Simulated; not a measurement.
## GaNH$_{2}$F: single-point calculation

- system: GaNH$_{2}$F, multiplicity 2
- method: MP2/def2-SVP, UHF

The geometry was optimised with r2SCAN/def2-SVP.

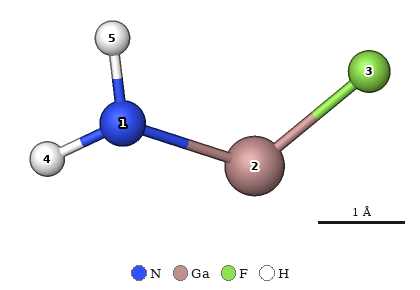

Figure 1. The structure (ball-and-stick view, seen at a tilt; atoms are numbered from 1 in the order of the input). Sticks mark near contacts.

Input file:
```yaml
crystal:
  periodic: [false, false, false]
  atoms:
    - {symbol: N, position_ang: [-0.244340, 0.966263, -0.231627]}
    - {symbol: Ga, position_ang: [0.331270, -0.740129, 0.138312]}
    - {symbol: F, position_ang: [-0.510753, -1.968696, -0.814404]}
    - {symbol: H, position_ang: [-0.007492, 1.721974, 0.406551]}
    - {symbol: H, position_ang: [-1.211685, 1.058188, -0.542633]}
basis:
  gaussian:
    orbitals: def2-SVP
magnetization:
  spin_polarized: true
  initial_magnetization: 1
correlation:
  method: mp2
  frozen_orbitals: {F: 1, Ga: 9, H: 0, "N": 1}
```

Run as:
```bash
dft run input.yaml --threads 1 --pin off --max-ram 3480MiB --events-out events.jsonl --progress --plain --runs-dir runs
```

The program's output:
```
Functional definition: HF
  name "HF"
  exchange = exact_x
  correlation = 0
694 factors; integrals over basis functions are off by at most 9.2e-4 eV
mean field evaluation 1: about -56540.3611 eV, gradient 2.9e1 eV
mean field evaluation 2: about -56540.3899 eV, gradient 2.9e1 eV
mean field evaluation 4: about -56544.1714 eV, gradient 2.3e0 eV
mean field evaluation 8: about -56544.2761 eV, gradient 2.4e-1 eV
mean field -56544.27788384 eV, -2077.9638851432 hartree, gradient 9.3e-6 eV, S^2 0.755594; 0 other end points of the search recorded, 0 dependent functions left out
11 core orbitals not correlated: weight in the atoms' cores, before any rotation towards them, 1.000 or more for the frozen orbitals, at most 0.000 for the correlated occupied ones
reference -56544.27788384 eV, -2077.9638851432 hartree; 14, 13 occupied and 45, 46 virtual orbitals, 694 factors
second order -15.07609443 eV of doubles, -0.00000000 eV of singles
Total energy: -56559.35397827 eV, -2078.5179213945 hartree
```

Key numbers:

- outcome: converged
- total energy: −2078.517921 hartree
- SCF energy: −2077.963885 hartree
- MP2 energy: −2078.517921 hartree
- correlation energy: −0.554036 hartree
- basis functions: 70
- ⟨S²⟩: 0.756
- SCF solution under orbital rotations: stable
- hardware: 1 thread of Arm Neoverse V2, 24 GiB of memory available, shared host
- wall time: 0.95 s
- peak memory: 0.13 GiB
